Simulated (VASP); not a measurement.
# zigzag Ru chain, bond 2.672 A: magnetic orders

Is zigzag Ru chain, bond 2.672 A a ferromagnet or an antiferromagnet at this level?

Program: VASP 6.6.1. Level of theory: PBEsol, DFT+U (Ru d 2 eV), spin-polarised, from parallel moments; plane waves and PAW (Ru_pv), in the first sound run; inputs show where later runs differ. Results are calculated unless marked as measured.

### Step 1. The structure

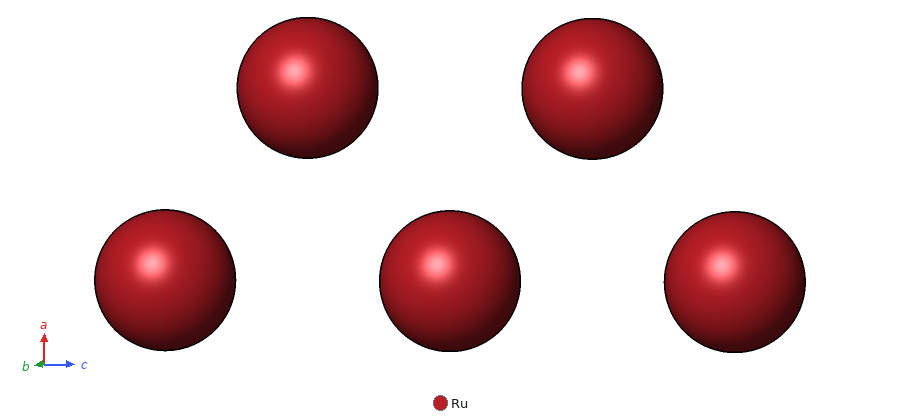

The cell as given, from the side, with the c axis across the page (ruthenium red). Some periodic images of atoms are drawn too.

The cell holds 4 atoms: 4 Ru. Cell: a = 12.000 Å, b = 12.000 Å, c = 6.413 Å, α = 90.0°, β = 90.0°, γ = 90.0°. It derives from Ru (zigzag Ru chain, bond 2.672 A), repeated 1×1×2. model lattice. Vacuum lies along a and b. The structure's axis is c.

### Step 2. Magnetic order, start order fm, signs ++++

Each run starts from other signs of the moments at the same geometry and cutoff; gentle mixing helps it keep them. Any wave vector in a name is a fraction of the reciprocal vectors of the first cell as typed.

INCAR reads:

```
SYSTEM = Ru
PREC = Normal
ENCUT = 350
EDIFF = 1E-06
NELM = 150
ISMEAR = 1
SIGMA = 0.05
LREAL = .FALSE.
ALGO = Normal
GGA = PS
NBANDS = 42
ISPIN = 2
MAGMOM = 1 1 1 1
LDAU = .TRUE.
LDAUTYPE = 2
LDAUL = 2
LDAUU = 2
LDAUJ = 0
LDAUPRINT = 1
LASPH = .TRUE.
LMAXMIX = 4
LORBIT = 11
LWAVE = .FALSE.
LCHARG = .TRUE.
NCORE = 2
AMIX = 0.2
BMIX = 1E-04
AMIX_MAG = 0.8
BMIX_MAG = 1E-04
```

POSCAR reads:

```
Ru
1.0
   12.0000000000      0.0000000000      0.0000000000
    0.0000000000     12.0000000000      0.0000000000
    0.0000000000      0.0000000000      6.4128000000
Ru
4
Direct
    0.4109333333      0.5000000000      0.0000000000
    0.4109333333      0.5000000000      0.5000000000
    0.5890666667      0.5000000000      0.2500000000
    0.5890666667      0.5000000000      0.7500000000
```

KPOINTS reads:

```
Automatic mesh
0
Gamma
1 1 7
0 0 0
```

Potentials, in the order of the species: Ru_pv (PBE family, release 64).

Started as:

```
$ mpirun -np 2 vasp_std
```

The program printed:

```text
[banner, memory and clock lines left out]
running    2 mpi-ranks, on    1 nodes
 distrk:  each k-point on    2 cores,    1 groups
 distr:  one band on    2 cores,    1 groups

 POSCAR found type information on POSCAR Ru
 POSCAR found :  1 types and       4 ions
|                                                                             |
|               ----> ADVICE to this user running VASP <----                  |
|                                                                             |
|     You enforced a specific xc type in the INCAR file but a different       |
|     [... a line on the potential file left out ...]
|     I HOPE YOU KNOW WHAT YOU ARE DOING!                                     |
|                                                                             |

 LDA part: xc-table for (Slater+PW92), standard interpolation
 POSCAR, INCAR and KPOINTS ok, starting setup
 FFT: planning ... GRIDC
 FFT: planning ... GRID_SOFT
 FFT: planning ... GRID
 WAVECAR not read
 entering main loop
       N       E                     dE             d eps       ncg     rms          rms(c)
DAV:   1     0.252827215645E+03    0.25283E+03   -0.23774E+04   928   0.683E+02
DAV:   2     0.154754630083E+02   -0.23735E+03   -0.22136E+03   906   0.184E+02
DAV:   3    -0.128743228019E+02   -0.28350E+02   -0.25384E+02   864   0.453E+01
DAV:   4    -0.137317326325E+02   -0.85741E+00   -0.81071E+00   756   0.755E+00
DAV:   5    -0.137599077875E+02   -0.28175E-01   -0.28145E-01   890   0.133E+00    0.111E+01
DAV:   6    -0.143938970066E+02   -0.63399E+00   -0.28321E+00   692   0.793E+00    0.814E+00
DAV:   7    -0.152942134705E+02   -0.90032E+00   -0.17433E+00   738   0.553E+00    0.539E+00
DAV:   8    -0.155453228269E+02   -0.25111E+00   -0.35080E-01   744   0.300E+00    0.267E+00
DAV:   9    -0.155407642738E+02    0.45586E-02   -0.88217E-02   774   0.124E+00    0.182E+00
DAV:  10    -0.155426430807E+02   -0.18788E-02   -0.47036E-02   770   0.115E+00    0.906E-01
DAV:  11    -0.155459093525E+02   -0.32663E-02   -0.79797E-03   736   0.403E-01    0.616E-01
DAV:  12    -0.155476652577E+02   -0.17559E-02   -0.11395E-02   708   0.491E-01    0.279E-01
DAV:  13    -0.155486426434E+02   -0.97739E-03   -0.24548E-03   694   0.263E-01    0.161E-01
DAV:  14    -0.155487779337E+02   -0.13529E-03   -0.51822E-04   702   0.102E-01    0.614E-02
DAV:  15    -0.155488385328E+02   -0.60599E-04   -0.58971E-05   926   0.391E-02    0.389E-02
DAV:  16    -0.155488782873E+02   -0.39755E-04   -0.27496E-05   718   0.363E-02    0.242E-02
DAV:  17    -0.155489033999E+02   -0.25113E-04   -0.10741E-05   748   0.166E-02    0.160E-02
DAV:  18    -0.155489135387E+02   -0.10139E-04   -0.63903E-06   666   0.120E-02    0.126E-02
DAV:  19    -0.155489204540E+02   -0.69153E-05   -0.60527E-06   638   0.137E-02    0.879E-03
DAV:  20    -0.155489237037E+02   -0.32497E-05   -0.49523E-06   662   0.116E-02    0.576E-03
DAV:  21    -0.155489267877E+02   -0.30840E-05   -0.16019E-06   522   0.650E-03    0.414E-03
DAV:  22    -0.155489268291E+02   -0.41392E-07   -0.21354E-06   550   0.738E-03
   1 F= -.15548927E+02 E0= -.15548975E+02  d E =0.145131E-03  mag=    12.2582
```

It took 44 s on 2 MPI ranks of Intel Xeon 6975P-C (Granite Rapids), shared host; peak memory 0.54 GiB; 77 s of CPU time.

The logs omit lines about the potential files and the build; timing stands in the text.

From OUTCAR (step 2):

```text
ion  position               nearest neighbor table
   1  0.411  0.500  0.000-   3 2.67   4 2.67   2 3.21   2 3.21
   2  0.411  0.500  0.500-   3 2.67   4 2.67   1 3.21   1 3.21
   3  0.589  0.500  0.250-   1 2.67   2 2.67   4 3.21   4 3.21
   4  0.589  0.500  0.750-   1 2.67   2 2.67   3 3.21   3 3.21

  LATTYP: Found a simple tetragonal cell.
 ALAT       =    12.0000000000
 C/A-ratio  =     0.5344000000

 Subroutine GETGRP returns: Found  8 space group operations
 (whereof  4 operations were pure point group operations)

The static configuration has the point symmetry C_2v.
 The point group associated with its full space group is D_2h.

 Found      4 irreducible k-points:

   k-points           NKPTS =      4   k-points in BZ     NKDIM =      4   number of bands    NBANDS=     42

   dimension x,y,z NGX =    56 NGY =   56 NGZ =   30
   dimension x,y,z NGXF=   112 NGYF=  112 NGZF=   60

   ENCUT  =  350.0 eV  25.72 Ry    5.07 a.u.  18.31 18.31  9.78*2*pi/ulx,y,z

   NELECT =      56.0000    total number of electrons

 k-points in reciprocal lattice and weights: Automatic mesh
   0.00000000  0.00000000  0.00000000       0.143
   0.00000000  0.00000000  0.14285714       0.286
   0.00000000  0.00000000  0.28571429       0.286
   0.00000000  0.00000000  0.42857143       0.286

atom =   1  type =  1  l = 2

 onsite density matrix

spin component  1

  0.8759 -0.0000  0.0000  0.0000  0.0000
 -0.0000  0.8734 -0.0000 -0.0000  0.0000
  0.0000 -0.0000  0.8461 -0.0000  0.0100
  0.0000 -0.0000 -0.0000  0.8484 -0.0000
  0.0000  0.0000  0.0100 -0.0000  0.8712

spin component  2

  0.3147  0.0000 -0.0000 -0.0000  0.0000
  0.0000  0.3037  0.0000 -0.0000 -0.0000
 -0.0000  0.0000  0.2698  0.0000 -0.0386
 -0.0000 -0.0000  0.0000  0.4765  0.0000
  0.0000 -0.0000 -0.0386  0.0000  0.2672

 occupancies and eigenvectors

  o =  0.2299  v =  0.0000  0.0000  0.0000  0.0000  0.0000  0.0000  0.0000  0.6950 -0.0000  0.7190      0.0000  0.0000  0.0000  0.0000  0.0000  0.0000  0.0000  0.0000  0.0000  0.0000
  o =  0.3037  v =  0.0000  0.0000  0.0000  0.0000  0.0000  0.0000 -1.0000  0.0000  0.0000 -0.0000      0.0000  0.0000  0.0000  0.0000  0.0000  0.0000  0.0000  0.0000  0.0000  0.0000
  o =  0.3071  v =  0.0000  0.0000  0.0000  0.0000  0.0000  0.0000  0.0000  0.7190  0.0000 -0.6950      0.0000  0.0000  0.0000  0.0000  0.0000  0.0000  0.0000  0.0000  0.0000  0.0000
  o =  0.3147  v =  0.0000  0.0000  0.0000  0.0000  0.0000  1.0000  0.0000  0.0000  0.0000  0.0000      0.0000  0.0000  0.0000  0.0000  0.0000  0.0000  0.0000  0.0000  0.0000  0.0000
  o =  0.4765  v =  0.0000  0.0000  0.0000  0.0000  0.0000  0.0000 -0.0000  0.0000 -1.0000 -0.0000      0.0000  0.0000  0.0000  0.0000  0.0000  0.0000  0.0000  0.0000  0.0000  0.0000
  o =  0.8426  v =  0.0000 -0.0000  0.9436 -0.0000 -0.3310  0.0000  0.0000  0.0000  0.0000  0.0000      0.0000  0.0000  0.0000  0.0000  0.0000  0.0000  0.0000  0.0000  0.0000  0.0000
  o =  0.8484  v =  0.0000 -0.0000  0.0000  1.0000 -0.0000  0.0000  0.0000  0.0000  0.0000  0.0000      0.0000  0.0000  0.0000  0.0000  0.0000  0.0000  0.0000  0.0000  0.0000  0.0000
  o =  0.8734  v =  0.0000 -1.0000 -0.0000 -0.0000 -0.0000  0.0000  0.0000  0.0000  0.0000  0.0000      0.0000  0.0000  0.0000  0.0000  0.0000  0.0000  0.0000  0.0000  0.0000  0.0000
  o =  0.8747  v =  0.0000  0.0000 -0.3310 -0.0000 -0.9436  0.0000  0.0000  0.0000  0.0000  0.0000      0.0000  0.0000  0.0000  0.0000  0.0000  0.0000  0.0000  0.0000  0.0000  0.0000
  o =  0.8759  v =  1.0000  0.0000  0.0000  0.0000  0.0000  0.0000  0.0000  0.0000  0.0000  0.0000      0.0000  0.0000  0.0000  0.0000  0.0000  0.0000  0.0000  0.0000  0.0000  0.0000

atom =   2  type =  1  l = 2

 onsite density matrix

spin component  1

  0.8759 -0.0000 -0.0000 -0.0000  0.0000
 -0.0000  0.8734  0.0000 -0.0000 -0.0000
 -0.0000  0.0000  0.8461 -0.0000  0.0100
 -0.0000 -0.0000 -0.0000  0.8484 -0.0000
  0.0000 -0.0000  0.0100 -0.0000  0.8712

spin component  2

  0.3147  0.0000 -0.0000 -0.0000  0.0000
  0.0000  0.3037  0.0000 -0.0000  0.0000
 -0.0000  0.0000  0.2698  0.0000 -0.0386
 -0.0000 -0.0000  0.0000  0.4765  0.0000
  0.0000  0.0000 -0.0386  0.0000  0.2672

 occupancies and eigenvectors

  o =  0.2299  v =  0.0000  0.0000  0.0000  0.0000  0.0000  0.0000  0.0000  0.6950  0.0000  0.7190      0.0000  0.0000  0.0000  0.0000  0.0000  0.0000  0.0000  0.0000  0.0000  0.0000
  o =  0.3037  v =  0.0000  0.0000  0.0000  0.0000  0.0000  0.0000 -1.0000 -0.0000 -0.0000  0.0000      0.0000  0.0000  0.0000  0.0000  0.0000  0.0000  0.0000  0.0000  0.0000  0.0000
  o =  0.3071  v =  0.0000  0.0000  0.0000  0.0000  0.0000  0.0000 -0.0000  0.7190  0.0000 -0.6950      0.0000  0.0000  0.0000  0.0000  0.0000  0.0000  0.0000  0.0000  0.0000  0.0000
  o =  0.3147  v =  0.0000  0.0000  0.0000  0.0000  0.0000  1.0000  0.0000  0.0000  0.0000  0.0000      0.0000  0.0000  0.0000  0.0000  0.0000  0.0000  0.0000  0.0000  0.0000  0.0000
  o =  0.4765  v =  0.0000  0.0000  0.0000  0.0000  0.0000  0.0000  0.0000  0.0000 -1.0000 -0.0000      0.0000  0.0000  0.0000  0.0000  0.0000  0.0000  0.0000  0.0000  0.0000  0.0000
  o =  0.8426  v =  0.0000  0.0000 -0.9436  0.0000  0.3310  0.0000  0.0000  0.0000  0.0000  0.0000      0.0000  0.0000  0.0000  0.0000  0.0000  0.0000  0.0000  0.0000  0.0000  0.0000
  o =  0.8484  v =  0.0000  0.0000  0.0000  1.0000  0.0000  0.0000  0.0000  0.0000  0.0000  0.0000      0.0000  0.0000  0.0000  0.0000  0.0000  0.0000  0.0000  0.0000  0.0000  0.0000
  o =  0.8734  v =  0.0000 -1.0000 -0.0000  0.0000 -0.0000  0.0000  0.0000  0.0000  0.0000  0.0000      0.0000  0.0000  0.0000  0.0000  0.0000  0.0000  0.0000  0.0000  0.0000  0.0000
  o =  0.8747  v =  0.0000 -0.0000  0.3310 -0.0000  0.9436  0.0000  0.0000  0.0000  0.0000  0.0000      0.0000  0.0000  0.0000  0.0000  0.0000  0.0000  0.0000  0.0000  0.0000  0.0000
  o =  0.8759  v =  1.0000  0.0000  0.0000  0.0000  0.0000  0.0000  0.0000  0.0000  0.0000  0.0000      0.0000  0.0000  0.0000  0.0000  0.0000  0.0000  0.0000  0.0000  0.0000  0.0000

atom =   3  type =  1  l = 2

 onsite density matrix

spin component  1

  0.8759 -0.0000  0.0000  0.0000  0.0000
 -0.0000  0.8734 -0.0000  0.0000 -0.0000
  0.0000 -0.0000  0.8461 -0.0000  0.0100
  0.0000  0.0000 -0.0000  0.8484 -0.0000
  0.0000 -0.0000  0.0100 -0.0000  0.8712

spin component  2

  0.3147  0.0000 -0.0000  0.0000 -0.0000
  0.0000  0.3037  0.0000 -0.0000  0.0000
 -0.0000  0.0000  0.2698  0.0000 -0.0386
  0.0000 -0.0000  0.0000  0.4765 -0.0000
 -0.0000  0.0000 -0.0386 -0.0000  0.2672

 occupancies and eigenvectors

[...]
o =  0.8734  v =  0.0000  1.0000 -0.0000  0.0000 -0.0000  0.0000  0.0000  0.0000  0.0000  0.0000      0.0000  0.0000  0.0000  0.0000  0.0000  0.0000  0.0000  0.0000  0.0000  0.0000
  o =  0.8747  v =  0.0000  0.0000  0.3310  0.0000  0.9436  0.0000  0.0000  0.0000  0.0000  0.0000      0.0000  0.0000  0.0000  0.0000  0.0000  0.0000  0.0000  0.0000  0.0000  0.0000
  o =  0.8759  v =  1.0000  0.0000  0.0000  0.0000  0.0000  0.0000  0.0000  0.0000  0.0000  0.0000      0.0000  0.0000  0.0000  0.0000  0.0000  0.0000  0.0000  0.0000  0.0000  0.0000

atom =   4  type =  1  l = 2

 onsite density matrix

spin component  1

  0.8759 -0.0000  0.0000 -0.0000  0.0000
 -0.0000  0.8734 -0.0000  0.0000 -0.0000
  0.0000 -0.0000  0.8461 -0.0000  0.0100
 -0.0000  0.0000 -0.0000  0.8484 -0.0000
  0.0000 -0.0000  0.0100 -0.0000  0.8712

spin component  2

  0.3147  0.0000 -0.0000  0.0000  0.0000
  0.0000  0.3037  0.0000  0.0000  0.0000
 -0.0000  0.0000  0.2698  0.0000 -0.0386
  0.0000  0.0000  0.0000  0.4765 -0.0000
  0.0000  0.0000 -0.0386 -0.0000  0.2672

 occupancies and eigenvectors

  o =  0.2299  v =  0.0000  0.0000  0.0000  0.0000  0.0000  0.0000 -0.0000 -0.6950  0.0000 -0.7190      0.0000  0.0000  0.0000  0.0000  0.0000  0.0000  0.0000  0.0000  0.0000  0.0000
  o =  0.3037  v =  0.0000  0.0000  0.0000  0.0000  0.0000  0.0000 -1.0000 -0.0000  0.0000  0.0000      0.0000  0.0000  0.0000  0.0000  0.0000  0.0000  0.0000  0.0000  0.0000  0.0000
  o =  0.3071  v =  0.0000  0.0000  0.0000  0.0000  0.0000  0.0000 -0.0000  0.7190 -0.0000 -0.6950      0.0000  0.0000  0.0000  0.0000  0.0000  0.0000  0.0000  0.0000  0.0000  0.0000
  o =  0.3147  v =  0.0000  0.0000  0.0000  0.0000  0.0000  1.0000  0.0000  0.0000  0.0000  0.0000      0.0000  0.0000  0.0000  0.0000  0.0000  0.0000  0.0000  0.0000  0.0000  0.0000
  o =  0.4765  v =  0.0000  0.0000  0.0000  0.0000  0.0000  0.0000  0.0000  0.0000  1.0000  0.0000      0.0000  0.0000  0.0000  0.0000  0.0000  0.0000  0.0000  0.0000  0.0000  0.0000
  o =  0.8426  v =  0.0000  0.0000  0.9436  0.0000 -0.3310  0.0000  0.0000  0.0000  0.0000  0.0000      0.0000  0.0000  0.0000  0.0000  0.0000  0.0000  0.0000  0.0000  0.0000  0.0000
  o =  0.8484  v =  0.0000 -0.0000  0.0000 -1.0000 -0.0000  0.0000  0.0000  0.0000  0.0000  0.0000      0.0000  0.0000  0.0000  0.0000  0.0000  0.0000  0.0000  0.0000  0.0000  0.0000
  o =  0.8734  v =  0.0000 -1.0000 -0.0000  0.0000 -0.0000  0.0000  0.0000  0.0000  0.0000  0.0000      0.0000  0.0000  0.0000  0.0000  0.0000  0.0000  0.0000  0.0000  0.0000  0.0000
  o =  0.8747  v =  0.0000 -0.0000  0.3310 -0.0000  0.9436  0.0000  0.0000  0.0000  0.0000  0.0000      0.0000  0.0000  0.0000  0.0000  0.0000  0.0000  0.0000  0.0000  0.0000  0.0000
  o =  0.8759  v =  1.0000  0.0000  0.0000  0.0000  0.0000  0.0000  0.0000  0.0000  0.0000  0.0000      0.0000  0.0000  0.0000  0.0000  0.0000  0.0000  0.0000  0.0000  0.0000  0.0000

 average (electrostatic) potential at core
       1 -82.2681       2 -82.2681       3 -82.2681       4 -82.2681

 E-fermi :  -3.0453

 spin component 1
 k-point     1 :       0.0000    0.0000    0.0000
  band No.  band energies     occupation
    ...
     30      -4.9259      1.00000
     31      -4.7794      1.00000
     32      -4.7794      1.00000
     33      -3.7182      1.00000
     34      -3.4349      1.00000
     35      -1.6001      0.00000
     36      -1.3115      0.00000
     37      -1.3115      0.00000
     38      -0.6995      0.00000
     39       0.6341      0.00000
    ...

 k-point     2 :       0.0000    0.0000    0.1429
  band No.  band energies     occupation
    ...
     30      -5.0986      1.00000
     31      -4.9897      1.00000
     32      -4.5571      1.00000
     33      -3.8246      1.00000
     34      -3.3329      1.00000
     35      -2.5673     -0.00000
     36      -1.4713      0.00000
     37      -0.5457      0.00000
     38      -0.5407      0.00000
     39       0.3069      0.00000
    ...

 k-point     3 :       0.0000    0.0000    0.2857
  band No.  band energies     occupation
    ...
     30      -5.0876      1.00000
     31      -5.0563      1.00000
     32      -4.4330      1.00000
     33      -4.0516      1.00000
     34      -3.6674      1.00000
     35      -3.0424      0.45185
     36      -1.2991      0.00000
     37      -1.1156      0.00000
     38      -0.1557      0.00000
     39       0.8175      0.00000
    ...

 k-point     4 :       0.0000    0.0000    0.4286
  band No.  band energies     occupation
    ...
     30      -5.0276      1.00000
     31      -5.0186      1.00000
     32      -4.5524      1.00000
     33      -4.3512      1.00000
     34      -4.2457      1.00000
     35      -2.5944     -0.00000
     36      -2.0105      0.00000
     37      -0.5903      0.00000
     38       0.0625      0.00000
     39       0.3622      0.00000
    ...

 spin component 2
 k-point     1 :       0.0000    0.0000    0.0000
  band No.  band energies     occupation
    ...
     17      -4.1021      1.00000
     18      -4.0728      1.00000
     19      -4.0728      1.00000
     20      -3.9659      1.00000
     21      -3.3136      1.00000
     22      -2.5123     -0.00000
     23      -2.3121     -0.00000
     24      -2.2747     -0.00000
     25      -2.2746     -0.00000
     26      -2.2732     -0.00000
    ...

 k-point     2 :       0.0000    0.0000    0.1429
  band No.  band energies     occupation
    ...
     17      -4.1619      1.00000
     18      -4.0956      1.00000
     19      -3.9820      1.00000
     20      -3.9628      1.00000
     21      -3.2848      1.00000
     22      -2.7061     -0.00000
     23      -2.5693     -0.00000
     24      -2.4228     -0.00000
     25      -2.3194     -0.00000
     26      -2.2517     -0.00000
    ...

  Total      -12.2868217     -0.6372207    -16.5815731      0.0000000      0.0000000      0.0000000
  in kB      -21.3176805     -1.1055803    -28.7690900      0.0000000      0.0000000      0.0000000
  external PRESSURE =     -17.0641169 kB  Pullay stress =       0.0000000 kB

  energy-cutoff  :      350.00
  volume of cell :      923.44
      direct lattice vectors                 reciprocal lattice vectors
    12.000000000  0.000000000  0.000000000     0.083333333  0.000000000  0.000000000
     0.000000000 12.000000000  0.000000000     0.000000000  0.083333333  0.000000000
     0.000000000  0.000000000  6.412800000     0.000000000  0.000000000  0.155938124

 POSITION                                       TOTAL-FORCE (eV/Angst)
 -----------------------------------------------------------------------------------
      4.93120      6.00000      0.00000         2.732920      0.000000      0.000000
      4.93120      6.00000      3.20640         2.732920      0.000000      0.000000
      7.06880      6.00000      1.60320        -2.732920     -0.000000     -0.000000
      7.06880      6.00000      4.80960        -2.732920     -0.000000     -0.000000
 -----------------------------------------------------------------------------------
    total drift:                                0.000000      0.000000      0.000000

  FREE ENERGIE OF THE ION-ELECTRON SYSTEM (eV)
  ---------------------------------------------------
  free  energy   TOTEN  =       -15.5489268291 eV

  energy  without entropy=      -15.5490719603  energy(sigma->0) =      -15.54897521

 total charge
# of ion       s       p       d       tot
------------------------------------------
    1        0.311   6.039   5.908  12.258
    2        0.311   6.039   5.908  12.258
    3        0.311   6.039   5.908  12.258
    4        0.311   6.039   5.908  12.258
--------------------------------------------------
tot          1.244  24.157  23.632  49.033

 magnetization (x)
# of ion       s       p       d       tot
------------------------------------------
    1        0.041   0.012   2.672   2.725
    2        0.041   0.012   2.672   2.725
    3        0.041   0.012   2.672   2.725
    4        0.041   0.012   2.672   2.725
--------------------------------------------------
tot          0.163   0.048  10.689  10.900

[... 2 further parts left out ...]
```

A U on the itinerant d states of such a compound is hard to justify; it moves the bands at the Fermi level and favours large moments. The PAW data sets were made with PBE, which is usual practice but a small mismatch for other functionals.

Numbers from this step:

| Property | Result |
| --- | --- |
| electronic cycles | 22 |
| electrons | 56 |
| free energy (TOTEN) | -15.55 eV |
| Fermi energy | -3.045 eV |
| moment of the cell, from the last line of the log | 12.26 μB |
| metallic | yes |

Spin moment in the PAW sphere by atom:

| atom | spin moment in the PAW sphere (μB) |
| --- | --- |
| Ru1 | 2.73 |
| Ru2 | 2.73 |
| Ru3 | 2.73 |
| Ru4 | 2.73 |

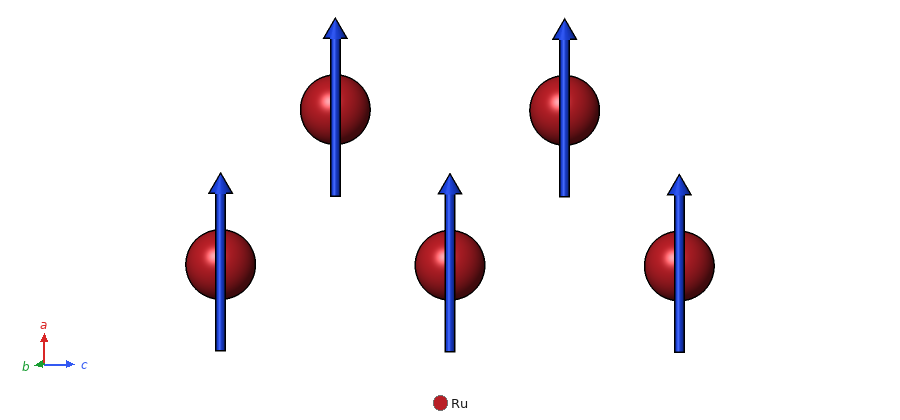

Spin moment in the PAW sphere as arrows, the longest 2.73 μB. Up and down stand for the sign. Arrows give size and sign along the axis of quantisation, drawn up and down the page. Some periodic images of atoms are drawn too.

Force by atom:

| atom | x (eV/Å) | y (eV/Å) | z (eV/Å) | size |
| --- | --- | --- | --- | --- |
| Ru1 | 2.73 | 0.00 | 0.00 | 2.73 |
| Ru2 | 2.73 | 0.00 | 0.00 | 2.73 |
| Ru3 | -2.73 | 0.00 | 0.00 | 2.73 |
| Ru4 | -2.73 | 0.00 | 0.00 | 2.73 |

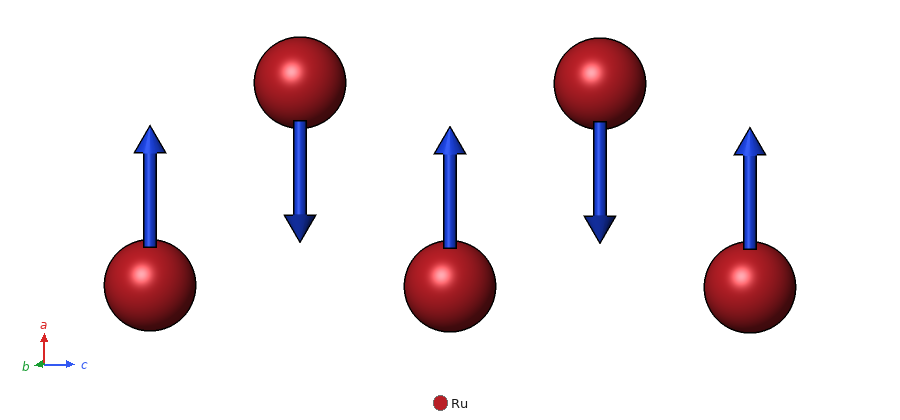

Force as arrows, the longest 2.73 eV/Å. Some periodic images of atoms are drawn too.

(Continued in part 2 of 5.)

[Lines on the potential files, build, host, timing and source positions are cut from VASP's logs without a mark.]

[Logs are printed without paths, hosts, clocks, repeated set-up lines and the standing remarks that a program may print on its own settings, such as how far it seeks lower states.]

[Hosts, paths, dates, database ids (printed as entryN), source tags and the programs' standing remarks are cut or masked in the printed files.]

[Runs that stopped without an error message from VASP are left out.]

[In band tables of VASP the shares of atoms and orbitals are scaled to a sum of 1 inside the atoms' spheres.]
